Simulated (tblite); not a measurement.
**Geometry relaxation of C₄H₁₄Si₄**

C₄H₁₄Si₄, computed with GFN2-xTB geometry optimisation, gas phase (tblite 0.8.0).

It belongs to a series of runs on one base structure; here: constitutional isomer.

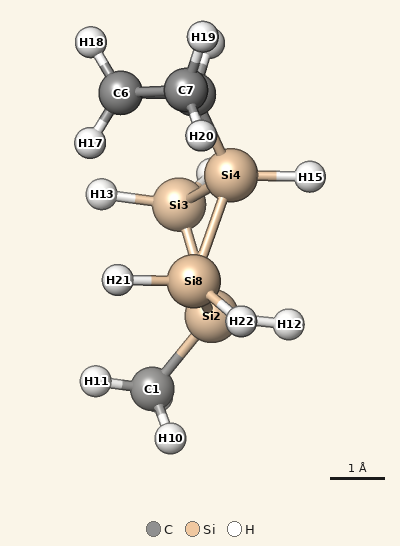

The structure as given in the input (ball-and-stick view, seen at an oblique angle; atoms are numbered from 1 in the order of the input). Bond lengths as drawn: C–C 1.50 to 1.52 Å, C–H 1.09 to 1.13 Å, C–Si 1.83 to 1.85 Å, H–Si 1.45 to 1.48 Å and Si–Si 2.21 to 2.25 Å.

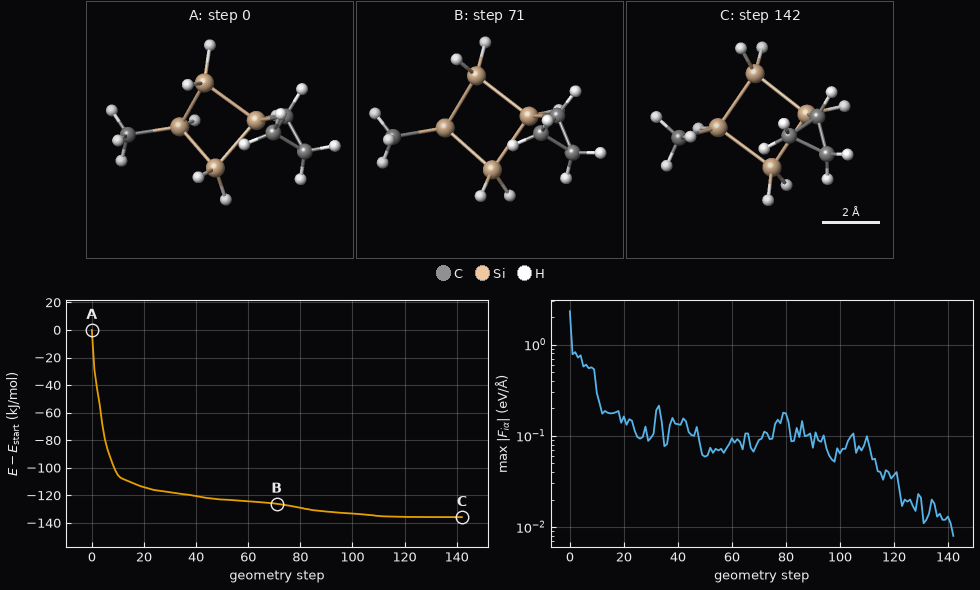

Frames of the relaxation (ball-and-stick view, seen at a tilt) above the curves, on which the letters mark them (steps are counted from 0).

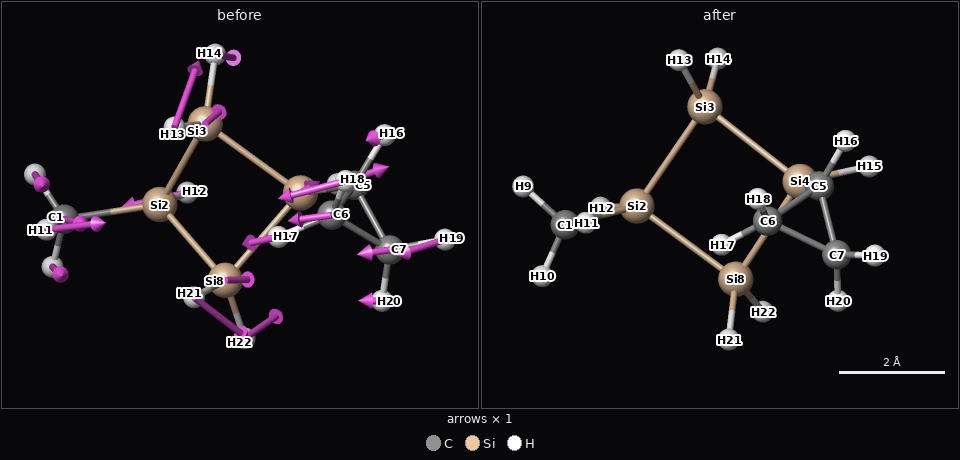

Before (left) and after (right) the relaxation, at one scale (ball-and-stick view, seen at a tilt). The pink arrows give the displacements, at true length. The atom that moves furthest after the best rigid fit is H21 (1.79 Å). Largest moves by element: H 1.79 Å, C 1.27 Å, Si 1.01 Å. Distances before and after: Si4–Si8 2.210 → 2.366 Å, Si2–Si3 2.231 → 2.366 Å, Si3–Si4 2.250 → 2.365 Å, Si4–C5 1.826 → 1.891 Å. Among the angles that change: H21–Si8–H22 117.4° → 102.4°, H13–Si3–H14 116.4° → 103.0°, C5–Si4–H15 115.9° → 103.5°. After 142 geometry steps the energy has fallen by 135.8 kJ/mol. Largest force component: 2.3 eV/Å at the start, 0.008 eV/Å at the end. (Atoms are counted from 1 in the order of the input.)

The input that produced these results follows, with the program's output.

The input:
```
{"job": {"kind": "relax", "xc": "GFN2-xTB", "basis": "xTB"}, "charge": 0, "multiplicity": 1}
C      3.732800     0.465400    -0.452000
Si     2.302600    -0.471500     0.253100
Si     0.846200     0.701500     1.469300
Si    -0.662000    -0.760600     0.662600
C     -2.354800    -0.080600     0.573500
C     -2.755600     0.950700    -0.448200
C     -3.251900    -0.459100    -0.587600
Si     0.595300    -0.774500    -1.155400
H      4.455200     0.738800     0.345300
H      4.234800    -0.214100    -1.170200
H      3.434700     1.358300    -1.024400
H      2.636600    -1.707500     0.991400
H      0.573500     2.011900     0.872500
H      1.020600     0.671100     2.906300
H     -0.521300    -2.053500     1.363300
H     -2.863600     0.040000     1.569900
H     -1.920500     1.321500    -1.062800
H     -3.450300     1.723000    -0.043100
H     -4.301000    -0.685200    -0.265000
H     -2.877000    -1.114900    -1.379300
H      0.356400     0.406200    -1.978600
H      0.759100    -2.047500    -1.842300
```

The first line tells a small driver script what to run in tblite; the rest is the geometry in Å.

Launch command:
```bash
OMP_NUM_THREADS=1 python <driver script> task.json out
```

The program's output:
```
step      E/eV     max force
  0    -611.17208    2.515
  1    -611.47246    0.896
  2    -611.61199    0.972
  3    -611.73037    0.808
  4    -611.87939    0.769
  5    -611.99287    0.615
  6    -612.06885    0.606
  7    -612.12598    0.557
  8    -612.18012    0.578
  9    -612.22738    0.583
 10    -612.26324    0.371
 11    -612.28278    0.248
 12    -612.29255    0.217
 13    -612.30070    0.194
 14    -612.30949    0.192
 15    -612.31740    0.179
 16    -612.32520    0.185
 17    -612.33347    0.187
 18    -612.34142    0.196
 19    -612.34831    0.189
 20    -612.35398    0.163
 21    -612.35908    0.147
 22    -612.36480    0.157
 23    -612.37083    0.148
 24    -612.37562    0.122
 25    -612.37875    0.112
 26    -612.38111    0.103
 27    -612.38355    0.116
 28    -612.38639    0.149
 29    -612.38930    0.109
 30    -612.39192    0.122
 31    -612.39453    0.126
 32    -612.39769    0.208
 33    -612.40132    0.236
 34    -612.40448    0.164
 35    -612.40663    0.088
 36    -612.40840    0.087
 37    -612.41070    0.137
 38    -612.41392    0.174
 39    -612.41763    0.166
 40    -612.42123    0.148
 41    -612.42477    0.149
 42    -612.42842    0.158
 43    -612.43193    0.157
 44    -612.43481    0.110
 45    -612.43702    0.105
 46    -612.43928    0.103
 47    -612.44197    0.134
 48    -612.44433    0.104
 49    -612.44575    0.070
 50    -612.44664    0.075
 51    -612.44751    0.077
 52    -612.44870    0.078
 53    -612.45010    0.088
 54    -612.45149    0.079
 55    -612.45277    0.082
 56    -612.45412    0.088
 57    -612.45547    0.082
 58    -612.45691    0.079
 59    -612.45822    0.082
 60    -612.45961    0.104
 61    -612.46109    0.115
 62    -612.46266    0.098
 63    -612.46426    0.090
 64    -612.46598    0.085
 65    -612.46784    0.112
 66    -612.46971    0.118
 67    -612.47132    0.087
 68    -612.47275    0.079
 69    -612.47417    0.082
 70    -612.47628    0.126
 71    -612.47883    0.124
 72    -612.48185    0.117
 73    -612.48476    0.123
 74    -612.48760    0.129
 75    -612.49070    0.128
 76    -612.49411    0.139
 77    -612.49776    0.152
 78    -612.50161    0.139
 79    -612.50499    0.190
 80    -612.50870    0.203
 81    -612.51253    0.145
 82    -612.51755    0.123
 83    -612.51964    0.116
 84    -612.52396    0.163
 85    -612.52734    0.119
 86    -612.52945    0.151
 87    -612.53175    0.127
 88    -612.53396    0.117
 89    -612.53621    0.119
 90    -612.53783    0.101
 91    -612.53925    0.151
 92    -612.54047    0.123
 93    -612.54257    0.090
 94    -612.54418    0.105
 95    -612.54607    0.081
 96    -612.54718    0.068
 97    -612.54806    0.063
 98    -612.54908    0.063
 99    -612.55071    0.080
100    -612.55241    0.077
101    -612.55376    0.084
102    -612.55498    0.087
103    -612.55653    0.113
104    -612.55849    0.126
105    -612.56082    0.124
106    -612.56241    0.084
107    -612.56394    0.082
108    -612.56567    0.077
109    -612.56879    0.090
110    -612.57075    0.099
111    -612.57226    0.077
112    -612.57336    0.059
113    -612.57405    0.057
114    -612.57462    0.046
115    -612.57508    0.045
116    -612.57553    0.045
117    -612.57599    0.042
118    -612.57646    0.045
119    -612.57699    0.045
120    -612.57753    0.045
121    -612.57792    0.042
122    -612.57811    0.026
123    -612.57820    0.022
124    -612.57827    0.023
125    -612.57834    0.024
126    -612.57842    0.025
127    -612.57850    0.021
128    -612.57860    0.018
129    -612.57871    0.024
130    -612.57881    0.021
131    -612.57888    0.016
132    -612.57892    0.014
133    -612.57896    0.015
134    -612.57902    0.020
135    -612.57910    0.020
136    -612.57917    0.017
137    -612.57922    0.016
138    -612.57926    0.013
139    -612.57930    0.015
140    -612.57934    0.016
141    -612.57936    0.012
142    -612.57939    0.009
```

Trajectory as extended XYZ (Å, eV, eV/Å), 5 of the 143 frames kept, from step=0 to step=142:
```
22
Properties=species:S:1:pos:R:3:forces:R:3 step=0 energy=-611.17208
C     3.7328    0.4654   -0.4520    1.4740   0.1010  -0.4990
Si    2.3026   -0.4715    0.2531    1.2710  -0.4590   0.4130
Si    0.8462    0.7015    1.4693   -0.1420   1.1770   1.5700
Si   -0.6620   -0.7606    0.6626   -0.8730  -0.7570   1.1630
C    -2.3548   -0.0806    0.5735   -1.7260   0.0610   0.7140
C    -2.7556    0.9507   -0.4482    0.1100   0.3040   0.6320
C    -3.2519   -0.4591   -0.5876   -0.8270   0.0070   0.7590
Si    0.5953   -0.7745   -1.1554    0.1290  -0.9660  -2.3180
H     4.4552    0.7388    0.3453   -0.3540  -0.0240  -0.7500
H     4.2348   -0.2141   -1.1702    0.0520   0.5620   0.4080
H     3.4347    1.3583   -1.0244    0.1520  -0.3760   0.4670
H     2.6366   -1.7075    0.9914    0.2390   0.1310  -0.1740
H     0.5735    2.0119    0.8725    0.0940   0.1520   0.3240
H     1.0206    0.6711    2.9063    0.0200   0.4290   0.3230
H    -0.5213   -2.0535    1.3633   -0.3360   0.0600  -0.0380
H    -2.8636    0.0400    1.5699    0.3500  -0.2670  -1.0290
H    -1.9205    1.3215   -1.0628   -0.8630  -0.1650   0.0480
H    -3.4503    1.7230   -0.0431    0.6260  -0.6040  -0.7690
H    -4.3010   -0.6852   -0.2650    0.9290   0.3470  -0.7440
H    -2.8770   -1.1149   -1.3793   -0.1070   0.4160   0.3900
H     0.3564    0.4062   -1.9786    0.0080  -0.1340  -0.3470
H     0.7591   -2.0475   -1.8423   -0.2280   0.0060  -0.5420
22
Properties=species:S:1:pos:R:3:forces:R:3 step=36 energy=-612.40840
C     3.9542    0.5645   -0.5300   -0.0490  -0.0280   0.0080
Si    2.4573   -0.3828    0.1912   -0.0710   0.0170   0.0220
Si    0.9145    0.6259    1.6802    0.0200  -0.0380  -0.0260
Si   -0.7710   -0.7474    0.7526    0.0010   0.0510  -0.0100
C    -2.5410   -0.0858    0.5889    0.0640   0.0140  -0.0110
C    -2.8613    0.9715   -0.4278    0.0110  -0.0470  -0.0450
C    -3.3814   -0.4160   -0.6153    0.0440  -0.0250   0.0320
Si    0.6098   -1.0259   -1.1430    0.0020   0.0070   0.0580
H     4.6506    0.8486    0.2552   -0.0220   0.0120   0.0110
H     4.5026   -0.0537   -1.2359   -0.0040  -0.0260  -0.0180
H     3.6643    1.4706   -1.0538   -0.0810  -0.0030   0.0310
H     3.0770   -1.5713    0.8255   -0.0020   0.0340  -0.0340
H     0.6955    2.0452    1.3587    0.0140   0.0330   0.0590
H     1.1666    0.6379    3.1256    0.0040  -0.0050   0.0060
H    -0.9443   -2.0092    1.5087   -0.0240   0.0300  -0.0160
H    -3.0893    0.0054    1.5225    0.0000  -0.0250  -0.0400
H    -2.0745    1.2964   -1.0939    0.0170   0.0410   0.0340
H    -3.5526    1.7603   -0.1607    0.0240  -0.0680  -0.0250
H    -4.4380   -0.6065   -0.4862    0.0280   0.0480   0.0470
H    -2.9363   -1.0229   -1.3926    0.0060   0.0410   0.0160
H     0.3070   -0.0098   -2.1641   -0.0050  -0.0130  -0.0750
H     0.5799   -2.2757   -1.9074    0.0230  -0.0510  -0.0210
22
Properties=species:S:1:pos:R:3:forces:R:3 step=71 energy=-612.47883
C     3.7165    0.7365   -0.6340   -0.0340  -0.0150   0.0140
Si    2.4401   -0.4165    0.1900   -0.0130  -0.0500   0.0930
Si    0.9840    0.4861    1.8245    0.0030   0.0270  -0.0010
Si   -0.7858   -0.6958    0.7999    0.0520  -0.0760   0.0830
C    -2.5079    0.0387    0.5548   -0.0030  -0.0030   0.0010
C    -2.7456    1.0604   -0.5150   -0.0210  -0.0180  -0.0810
C    -3.2659   -0.3301   -0.6877   -0.0100   0.0580  -0.0690
Si    0.5889   -1.1941   -1.0523    0.0240   0.0080  -0.0060
H     4.4393    1.1076    0.0874   -0.0020  -0.0040   0.0070
H     4.2693    0.2222   -1.4152   -0.0020   0.0040  -0.0130
H     3.2338    1.5987   -1.0848   -0.0170  -0.0030  -0.0060
H     3.2350   -1.5452    0.7323    0.0090   0.0840  -0.0510
H     0.9187    1.9594    1.8566   -0.0280  -0.0830   0.0240
H     1.2137    0.1270    3.2321    0.0260   0.0420  -0.0460
H    -1.0694   -1.9503    1.5440   -0.0300   0.0750  -0.0120
H    -3.1173    0.1515    1.4427    0.0000   0.0170   0.0750
H    -1.9062    1.3756   -1.1189   -0.0120  -0.0180  -0.0160
H    -3.4697    1.8459   -0.3436    0.0760  -0.0040   0.0500
H    -4.3347   -0.4803   -0.6186    0.0460  -0.0340  -0.0160
H    -2.7781   -0.9740   -1.4061   -0.0420   0.0190  -0.0130
H     0.3161   -0.5033   -2.3230   -0.0250   0.0170   0.0120
H     0.6149   -2.6007   -1.4667    0.0040  -0.0420  -0.0310
22
Properties=species:S:1:pos:R:3:forces:R:3 step=106 energy=-612.56241
C     2.7877    1.0623   -0.8183   -0.0130  -0.0130  -0.0140
Si    2.3908   -0.4701    0.2451   -0.0060  -0.0090   0.0190
Si    1.0027    0.0865    2.0737    0.0460   0.0340   0.0610
Si   -0.8214   -0.9573    0.9931    0.0140  -0.0040   0.0390
C    -2.2268    0.1943    0.4576    0.0040  -0.0600  -0.0330
C    -2.0135    1.1444   -0.6834   -0.0430  -0.0080  -0.0180
C    -2.9003   -0.0429   -0.8643   -0.0090  -0.0380  -0.0050
Si    0.6191   -1.6768   -0.7503   -0.0380  -0.0210  -0.0080
H     3.5081    1.7174   -0.3390    0.0030   0.0230   0.0060
H     3.1819    0.7972   -1.7946    0.0410  -0.0360   0.0030
H     1.8801    1.6353   -0.9874    0.0070   0.0480   0.0140
H     3.6878   -1.1266    0.5121   -0.0380   0.0250  -0.0520
H     0.9154    1.4967    2.4770   -0.0300   0.0270  -0.0320
H     1.4037   -0.5583    3.3329   -0.0270  -0.0290  -0.0070
H    -1.5299   -1.9928    1.7739   -0.0060  -0.0220  -0.0130
H    -2.8847    0.5515    1.2423    0.0460   0.0420   0.0250
H    -1.0565    1.1561   -1.1871   -0.0070  -0.0450   0.0310
H    -2.4822    2.1169   -0.6412    0.0190   0.0330   0.0210
H    -3.9674    0.1166   -0.9484    0.0570   0.0050   0.0250
H    -2.5433   -0.8651   -1.4669    0.0110   0.0210  -0.0650
H     0.2495   -1.2368   -2.1060   -0.0080  -0.0260  -0.0220
H     0.7889   -3.1289   -0.9223   -0.0200   0.0530   0.0250
22
Properties=species:S:1:pos:R:3:forces:R:3 step=142 energy=-612.57939
C     2.7281    1.1274   -0.8357   -0.0020   0.0000   0.0030
Si    2.3186   -0.4215    0.2003   -0.0010  -0.0030  -0.0040
Si    0.9676    0.0675    2.0797   -0.0020  -0.0070  -0.0060
Si   -0.8425   -1.0332    1.0285   -0.0030   0.0000   0.0010
C    -2.1885    0.1701    0.4646    0.0020   0.0020   0.0000
C    -1.8903    1.1157   -0.6615   -0.0060  -0.0030  -0.0020
C    -2.8510   -0.0075   -0.8704    0.0000  -0.0050   0.0000
Si    0.5740   -1.7126   -0.7409    0.0000   0.0060  -0.0040
H     3.4404    1.7716   -0.3280   -0.0010   0.0010  -0.0040
H     3.1533    0.8655   -1.8007   -0.0010   0.0020   0.0060
H     1.8334    1.7157   -1.0215    0.0030  -0.0070   0.0000
H     3.6233   -1.0779    0.4145    0.0010   0.0040   0.0010
H     0.7995    1.4767    2.4630    0.0020   0.0010   0.0030
H     1.4093   -0.5653    3.3307   -0.0020   0.0070  -0.0020
H    -1.5924   -2.0604    1.7799    0.0040  -0.0060   0.0020
H    -2.8274    0.5739    1.2425    0.0020   0.0000   0.0040
H    -0.9253    1.0521   -1.1456   -0.0030   0.0070   0.0040
H    -2.2794    2.1227   -0.6137    0.0020   0.0020   0.0000
H    -3.9022    0.2243   -0.9644   -0.0020   0.0060   0.0010
H    -2.5381   -0.8361   -1.4892    0.0040   0.0030  -0.0080
H     0.1549   -1.3911   -2.1152    0.0020  -0.0050   0.0040
H     0.8243   -3.1581   -0.8185   -0.0010  -0.0060   0.0030
```

Summary:

| quantity | value |
| --- | --- |
| outcome | converged |
| total energy | −612.5794 eV |
| hardware | 1 CPU thread, shared host |
| wall time | 1.6 s |
| peak memory | 0.18 GiB |

Hardware used: one thread of Arm Neoverse V2. The machine was shared with other jobs.
